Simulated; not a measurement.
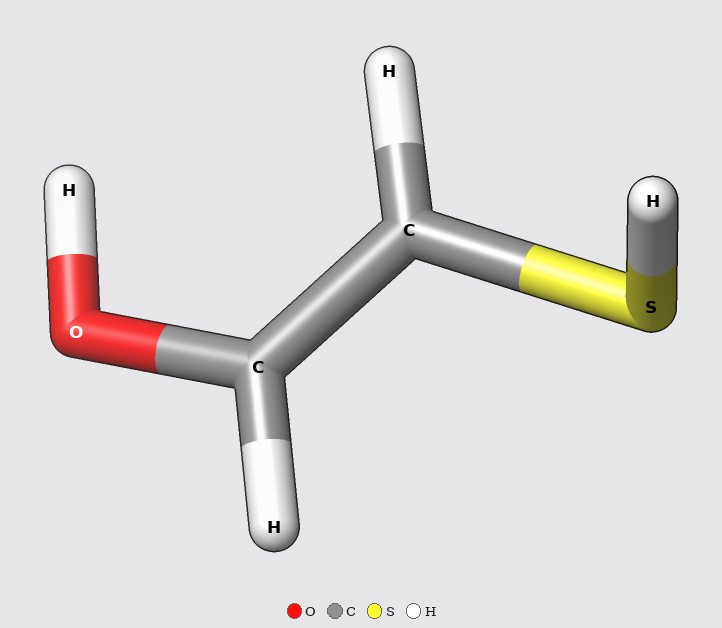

The computed structure is the end point of a PBE-D4/def2-SVP optimisation. No frequency run is at hand to confirm it as a minimum. Properties computed with RKS PBE-D4/def2-SVP.

Question: Estimate the dipole moment.

Answer: 1.90 D.

Question: Give the dispersion correction at this level.

Answer: −13.4 kJ/mol.

Cost: the run behind this (8 atoms in its input) took 13 s of wall time on 2 threads of Arm Neoverse V2. The host was shared with other jobs. The program was a development build.
